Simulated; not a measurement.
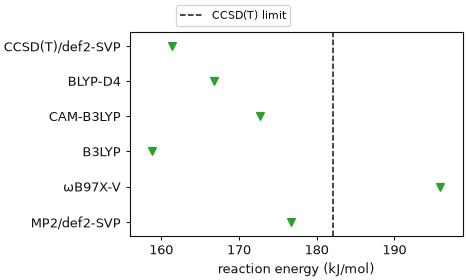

Electronic reaction energy of Si₂H₄OBrF (O[SiH](F)[SiH2]Br) → SiH₃OF (O[SiH2]F) + SiHBr ([SiH]Br) [singlet] (SMILES in brackets) at several levels (functionals in def2-TZVPP unless a basis is named), isolated molecules at PBE0-D4 triple-zeta geometries, minima by their frequencies, no zero-point or thermal terms. The line is frozen-core CCSD(T) at the basis limit (MP2 extrapolated from triple and quadruple zeta, plus CCSD(T) less MP2 in a smaller set). No dispersion term is added to CAM-B3LYP and B3LYP. The distance of CCSD(T)/def2-SVP and MP2/def2-SVP to the limit includes basis error. The limit lies 7.8 kJ/mol from CCSD(T)/def2-TZVPP, so the line itself is uncertain by a part of that.

What range do the values span, the line included?

From 158.9 kJ/mol (B3LYP) to 195.8 kJ/mol (ωB97X-V).

Give the values.

```
           level  kJ/mol  less CCSD(T) limit
CCSD(T)/def2-SVP   161.4               −20.7
         BLYP-D4   166.8               −15.3
       CAM-B3LYP   172.7                −9.4
           B3LYP   158.9               −23.2
         ωB97X-V   195.8                13.7
    MP2/def2-SVP   176.7                −5.4
   CCSD(T) limit   182.1                 0.0
```

Known limits of this run: no scalar relativity up to krypton; outer-core shells are correlated without core-valence functions, which makes the correlated values less sure; one conformer of each flexible molecule.
